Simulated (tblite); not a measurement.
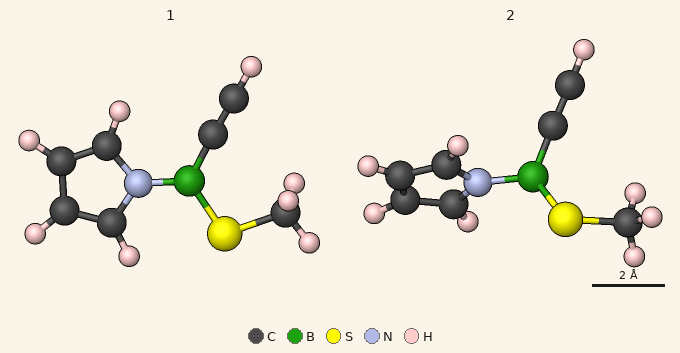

Two geometries of C7H8BNS, drawn at one scale. One is the start of a relaxation, the other its converged end. The picture is a ball-and-stick view, seen face on.

Theory: tblite, GFN2-xTB geometry optimisation, gas phase. 

> Which one is relaxed?

Structure 1 is the relaxed one. An H atom moves most after the best rigid fit: 1.70 Å. By element the largest moves are H 1.70 Å, S 1.39 Å, C 1.10 Å, B 0.20 Å, N 0.10 Å. Some distances before and after: B–N 1.549 → 1.428 Å, B–S 1.889 → 1.796 Å, C–S 1.786 → 1.825 Å, C–C 1.384 → 1.421 Å. Among the angles between lasting bonds that change: B–S–C 110.8° → 102.5°, N–C–H 128.2° → 120.3°, C–C–H 126.0° → 130.3°. Among other motions, torsion angles change about C–S by about 70°. The energy falls by 119.7 kJ/mol in 124 geometry steps.

Cost: the GFN2-xTB geometry optimisation behind this (18 atoms in its input) took 3.6 s on one thread of Intel Xeon at 2.5 GHz, with a peak memory of 0.18 GiB. The host was shared, so the time is rough.
